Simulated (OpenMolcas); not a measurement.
## Run report: AlH$_{2}$F, single-point calculation

The run: single-point calculation of AlH$_{2}$F. Method and program: CASPT2/STO-3G (OpenMolcas 26.06).

A bond length was changed on purpose from its optimised value.

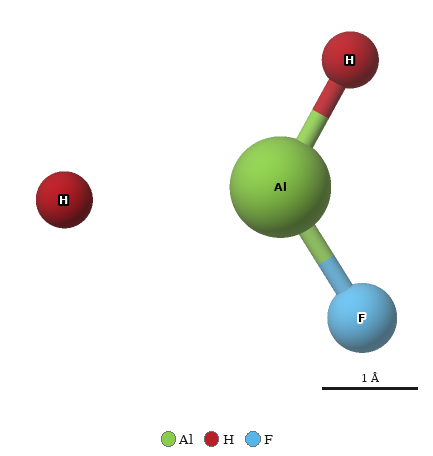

The input geometry (ball-and-stick view, seen at a tilt). Sticks mark near contacts.

## Input file
```
&GATEWAY
BasLib = $CurrDir
Coord
4
angstrom
Al       0.398910      -0.630415       0.011120
H        1.926220      -0.680965       0.024260
H       -0.738990       1.358820      -0.019420
F       -0.448210      -2.036725       0.014580
Basis = STO-3G
Group = NoSym
&SEWARD
&RASSCF
FileOrb = $CurrDir/step2.RasOrb
Spin = 1
Nactel = 2 0 0
Inactive = 11
Ras2 = 2
OrbListing = Nothing
&CASPT2
Imaginary = 0.1
Frozen = 6
```

Run on 1 thread of Intel Xeon (Granite Rapids), 64 GiB of memory available, shared host.

Run as:
```bash
export MOLCAS_MEM=1860
pymolcas step3.input > step3.log
```

## The program's output
```
--- Start Module: gateway ---

                                              &GATEWAY

                       available to each process: 1.9 GB of memory, 1 thread

 Basis Set     1 Label: AL.STO-3G
 Basis set is read from library:.
 basistype.tbl is not found

 Basis Set     2 Label: H.STO-3G
 Basis set is read from library:.
 basistype.tbl is not found

 Basis Set     3 Label: F.STO-3G
 Basis set is read from library:.
 basistype.tbl is not found

++    Symmetry information:
      ---------------------

                    Character Table for C1

                             E
                    a        1  x, y, xy, Rz, z, xz, Ry, yz, Rx, I
--

++    Basis set information:
      ----------------------

      Basis set label: AL.STO-3G.........

      Electronic valence basis set:
      ------------------
      Associated Effective Charge  13.000000 au
      Associated Actual Charge     13.000000 au
      Nuclear Model: Point charge

      Shell  nPrim  nBasis  Cartesian Spherical Contaminant
         s       9       3        X
         p       6       2        X

      Basis set label: H.STO-3G.........

      Electronic valence basis set:
      ------------------
      Associated Effective Charge   1.000000 au
      Associated Actual Charge      1.000000 au
      Nuclear Model: Point charge

      Shell  nPrim  nBasis  Cartesian Spherical Contaminant
         s       3       1        X

      Basis set label: F.STO-3G.........

      Electronic valence basis set:
      ------------------
      Associated Effective Charge   9.000000 au
      Associated Actual Charge      9.000000 au
      Nuclear Model: Point charge

      Shell  nPrim  nBasis  Cartesian Spherical Contaminant
         s       6       2        X
         p       3       1        X
--

++    Molecular structure info:
      -------------------------

                    ************************************************
                    **** Cartesian Coordinates / bohr, angstrom ****
                    ************************************************

     Center  Label                x              y              z                     x              y              z
        1      AL1              0.753831      -1.191312       0.021014              0.398910      -0.630415       0.011120
        2      H2               3.640028      -1.286837       0.045845              1.926220      -0.680965       0.024260
        3      H3              -1.396489       2.567798      -0.036698             -0.738990       1.358820      -0.019420
        4      F4              -0.846994      -3.848852       0.027552             -0.448210      -2.036725       0.014580

                    ***************************************
                    *    InterNuclear Distances / bohr    *
                    ***************************************

               1 AL1           2 H2            3 H3            4 F4
    1 AL1      0.000000
    2 H2       2.887885        0.000000
    3 H3       4.331063        6.342833        0.000000
    4 F4       3.102452        5.166975        6.440456        0.000000

                    *******************************************
                    *    InterNuclear Distances / angstrom    *
                    *******************************************

               1 AL1           2 H2            3 H3            4 F4
    1 AL1      0.000000
    2 H2       1.528203        0.000000
    3 H3       2.291900        3.356483        0.000000
    4 F4       1.641747        2.734245        3.408142        0.000000
--

            Nuclear Potential Energy             48.51215573 au

--- Stop Module: gateway /rc=_RC_ALL_IS_WELL_ ---

--- Start Module: seward ---

                                              &SEWARD

                       available to each process: 1.9 GB of memory, 1 thread

               SEWARD will generate:
                  Multipole Moment integrals up to order  2
                  Kinetic Energy integrals
                  Nuclear Attraction integrals (point charge)
                  One-Electron Hamiltonian integrals
                  Velocity integrals
                  Orbital angular momentum around (  0.1356  -2.1663   0.0229 )
                  Velocity quadrupole around (  0.1356  -2.1663   0.0229 )
                  Two-Electron Repulsion integrals

                   Integrals are discarded if absolute value <: 1.00E-14
                   Integral cutoff threshold is set to       <: 1.00E-16

            Nuclear Potential Energy             48.51215573 au

      Basis set specifications :
      Symmetry species         a
      Basis functions           16

--- Stop Module: seward /rc=_RC_ALL_IS_WELL_ ---

--- Start Module: rasscf ---

                                              &RASSCF

                       available to each process: 1.9 GB of memory, 1 thread

      Header of the ONEINT file:
      --------------------------

      OrdInt status: non-squared

      Cartesian coordinates in angstrom:
      -----------------------------------------------------
      No.  Label        X            Y            Z
      -----------------------------------------------------
       1   AL1        0.39891000  -0.63041500   0.01112000
       2   H2         1.92622000  -0.68096500   0.02426000
       3   H3        -0.73899000   1.35882000  -0.01942000
       4   F4        -0.44821000  -2.03672500   0.01458000
      -----------------------------------------------------
      Nuclear repulsion energy =   48.51215573

++    Wave function specifications:
      -----------------------------

      Number of closed shell electrons          22
      Number of electrons in active shells       2
      Max number of holes in RAS1 space          0
      Max nr of electrons in RAS3 space          0
      Number of inactive orbitals               11
      Number of active orbitals                  2
      Number of secondary orbitals               3
      Spin quantum number                      0.0
      State symmetry                             1
--

++    Orbital specifications:
      -----------------------

      Symmetry species                           1
                                                 a
      Frozen orbitals                            0
      Inactive orbitals                         11
      Active orbitals                            2
      RAS1 orbitals                              0
      RAS2 orbitals                              2
      RAS3 orbitals                              0
      Secondary orbitals                         3
      Deleted orbitals                           0
      Number of basis functions                 16
--

++    CI expansion specifications:
      ----------------------------

      Number of CSFs                             3
      Number of spin combinations                3
      Number of determinants                     4
      Number of root(s) required                 1
      Root chosen for geometry opt.              1
      CI root used                               1

      highest root included in the CI            1
      max. size of the explicit Hamiltonian      3
--

++    Optimization specifications:
      ----------------------------

      RASSCF algorithm: Conventional
      Maximum number of macro iterations       200
      Maximum number of SX iterations          100
      Threshold for RASSCF energy            1.000E-08
      Threshold for max MO rotation          1.000E-01
      Threshold for max BLB element          1.000E-04
      Level shift parameter                  5.000E-01
      Make Quasi-Newton update
--

      The MO-coefficients are taken from the file:
      step2.RasOrb
      Title: RASSCF average (pseudo-natural) orbitals

      Total molecular charge    0.00

      ************************************************************************************************************************
      *                                            Wave function control section                                             *
      ************************************************************************************************************************

                                         RASSCF iterations: Energy and convergence statistics
                                         ----------------------------------------------------

          iter iter root      energy       change     param      element    value   shift minimum  type update hh:mm:ss
 Nr of preliminary CI iterations:   1
        1   1    3    1  -338.13840619    0.00E+00  -3.31E-06   11  15 1  1.48E-06   0.01   0.00    SX    NO    0:00:00
        2   1    2    1  -338.13840619   -1.83E-11  -2.07E-06   12  14 1  7.21E-07   0.01   0.00    SX    NO    0:00:00
        3   1    2    1  -338.13840619   -4.04E-12  -1.30E-06   12  14 1  4.72E-07   0.01   0.00    SX    NO    0:00:00
        4   1    2    1  -338.13840619   -2.16E-12  -8.35E-07   12  14 1  2.99E-07   0.01   0.00    SX    NO    0:00:00
      Convergence after  4 iterations
        5   1    2    1  -338.13840619   -3.98E-13  -8.35E-07   12  14 1  1.90E-07   0.01   0.00    SX    NO    0:00:00

      ************************************************************************************************************************
                                                      Wave function printout:
                       occupation of active orbitals, and spin coupling of open shells (u,d: Spin up or down)
      ************************************************************************************************************************

      Note: transformation to natural orbitals
      has been made, which may change the order of the CSFs.

      printout of CI-coefficients larger than  0.05 for root  1
      energy=    -338.138406
      conf/sym  11     Coeff  Weight
             1  20   0.95661 0.91510
             3  02  -0.29138 0.08490

      Natural orbitals and occupation numbers for root  1
      sym 1:   1.830195   0.169805

      ************************************************************************************************************************
      *                                                    Final results                                                     *
      ************************************************************************************************************************

++    Final optimization conditions:
      ------------------------------

      Average CI energy                            -338.13840619
      RASSCF energy for state  1                   -338.13840619
      Super-CI energy                                -0.00000000
      RASSCF energy change                           -0.00000000
      Max change in MO coefficients               8.779E-07
      Max non-diagonal density matrix element    -8.353E-07
      Maximum BLB matrix element                  1.903E-07
      (orbital pair  12,  14 in symmetry   1)
      Norm of electronic gradient            2.939E-07
--

      Final state energy(ies):
      ------------------------

::    RASSCF root number  1 Total energy:   -338.13840619
      Von Neumann Entropy (Root   1) =  0.41922

      Mulliken population analysis for root number:  1
      -----------------------------------------------

++    Molecular charges:
      ------------------

      Mulliken charges per centre
      ---------------------------

                AL1     H2      H3      F4
      Total   12.1684  1.2749  1.1757  9.3810

      N-E      0.8316 -0.2749 -0.1757 -0.3810

      Total electronic charge=   24.000000

      Total            charge=   -0.000000
--

      Expectation values of various properties for root number:  1
      -----------------------------------------------------------

++    Molecular properties:
      ---------------------

      Charge (e):
                      =   -0.0000
      Dipole Moment (debye):
      Origin of the operator (angstrom)=    0.0718   -1.1464    0.0121
                   X=  4.4682E-01               Y=  4.6256E-01               Z=  7.2374E-03           Total=  6.4317E-01
      Quadrupole Moment (debye*angstrom):
      Origin of the operator (angstrom)=    0.0718   -1.1464    0.0121
                  XX= -1.8469E+01              XY= -1.9419E-01              XZ= -5.6071E-02              YY= -1.9662E+01
                  YZ=  6.9310E-02              ZZ= -1.2019E+01
      In traceless form (debye*angstrom)
                  XX= -2.6284E+00              XY= -2.9129E-01              XZ= -8.4107E-02              YY= -4.4179E+00
                  YZ=  1.0397E-01              ZZ=  7.0463E+00
--

      Average orbitals are written to the RASORB file
      Natural orbitals for root   1 are written to the RASORB.1 file
      Spin density orbitals for root   1 are written to the SPDORB.1 file

--- Stop Module: rasscf /rc=_RC_ALL_IS_WELL_ ---

--- Start Module: caspt2 ---

                                              &CASPT2

                       available to each process: 1.9 GB of memory, 1 thread

 ###############################################################################
 ###    WARNING: User changed nr of frozen orbitals.                         ###
 ###############################################################################

++    Wave function specifications:
      -----------------------------

      Number of closed shell electrons          10
      Number of electrons in active shells       2
      Max number of holes in RAS1 space          0
      Max number of electrons in RAS3 space      0
      Number of inactive orbitals                5
      Number of active orbitals                  2
      Number of secondary orbitals               3
      Spin quantum number                      0.0
      State symmetry                             1
      Number of CSFs                             3
      Number of CASSCF root(s) available         1
      CASPT2 state passed to geometry opt.       1
      A file JOBMIX will be created
      This is a CASSCF or RASSCF reference function
--

++    Orbital specifications:
      -----------------------

      Symmetry species                           1
                                                 a
      Frozen orbitals                            6
      Inactive orbitals                          5
      Active orbitals                            2
      Secondary orbitals                         3
      Deleted orbitals                           0
      Number of basis functions                 16
--

++    CASPT2 specifications:
      ----------------------

      Type of calculation                        SS-CASPT2
      Fock operator                              state-specific
      IPEA shift                                 0.25
      Real shift                                 0.00
      Imaginary shift                            0.10
      The input orbitals will be transformed to quasi-canonical
--

--------------------------------------------------------------------------------
 Estimated memory requirements:
  POLY3 :                   250070
  RHS:                      250476
  SIGMA :                   250480
  PRPCTL:                        0
 Available workspace:    232491508

++ CASPT2 computation for group   1

********************************************************************************
 Multi-State initialization phase begins for group   1
--------------------------------------------------------------------------------
********************************************************************************
 Compute H0 matrices for state    1
--------------------------------------------------------------------------------
--------------------------------------------------------------------------------
 H0 matrices have been computed.

********************************************************************************
  CASPT2 EQUATION SOLUTION
--------------------------------------------------------------------------------

  Total nr of CASPT2 parameters:
   Before reduction:         620
   After  reduction:         457

 Variance of |WF0>:       0.0757955563

 The contributions to the second order correlation energy in atomic units.
-----------------------------------------------------------------------------------------------------------------------------
  IT.      VJTU        VJTI        ATVX        AIVX        VJAI        BVAT        BJAT        BJAI        TOTAL       RNORM
-----------------------------------------------------------------------------------------------------------------------------
   1     0.000000   -0.000688    0.000000   -0.000900   -0.007832   -0.000123   -0.002351   -0.026897   -0.038790    0.000808
   2     0.000000   -0.000694    0.000000   -0.000905   -0.007841   -0.000124   -0.002358   -0.026920   -0.038842    0.000058
   3     0.000000   -0.000694    0.000000   -0.000905   -0.007840   -0.000124   -0.002358   -0.026918   -0.038840    0.000005
-----------------------------------------------------------------------------------------------------------------------------

  FINAL CASPT2 RESULT:

      Reference energy:        -338.1384061892
      E2 (Non-variational):      -0.0388394258
      Shift correction:          -0.0001170223
      E2 (Variational):          -0.0389564481
      Total energy:            -338.1773626373
      Residual norm:              0.0000002435
      Reference weight:           0.97940

      Contributions to the CASPT2 correlation energy
      Active & Virtual Only:         -0.0001241007
      One Inactive Excited:          -0.0032628818
      Two Inactive Excited:          -0.0354524433

++ Denominators, etc.
--------------------------------------------------------------------------------------------------------------
 Report on small energy denominators, large coefficients, and large energy contributions.
CASE  SYMM ACTIVE-MIX  NON-ACTIVE INDICES          DENOMINATOR     RHS VALUE       COEFFICIENT     CONTRIBUTION
VJAIP    1  Mu1.0001  Se1.016 In1.011 In1.008       1.73322458     -0.04093271      0.02500339     -0.00102346
BJAIP    1  Se1.015 In1.008 Se1.015 In1.008         2.13439622      0.07396164     -0.03536130     -0.00261538
BJAIP    1  Se1.014 In1.010 Se1.014 In1.010         1.46230133      0.04481251     -0.03050256     -0.00136690
BJAIP    1  Se1.015 In1.008 Se1.016 In1.011         2.13372014      0.07250672     -0.03495054     -0.00253415
BJAIP    1  Se1.015 In1.011 Se1.015 In1.011         1.90389453      0.06937874     -0.03703839     -0.00256968
BJAIM    1  Se1.014 In1.010 Se1.014 In1.011         1.68309793     -0.05766774      0.03415407     -0.00196959
--

   (Skipping property calculation,
    use PROP keyword to activate)
--

  Total CASPT2 energies:
::    CASPT2 Root  1     Total energy:   -338.17736264

  A NEW JOBIPH FILE NAMED 'JOBMIX' IS PREPARED.
********************************************************************************
--- Stop Module: caspt2 /rc=_RC_ALL_IS_WELL_ ---

.##################.
.# Happy landing! #.
.##################.

    Timing: Wall=0.87 User=0.60 System=0.26
```

## Results in brief

```csv
quantity,value
outcome,converged
total energy,−338.177363 hartree
CASSCF energy,−338.138406 hartree
basis functions,16
wall time,1 s
peak memory,0.37 GiB
```
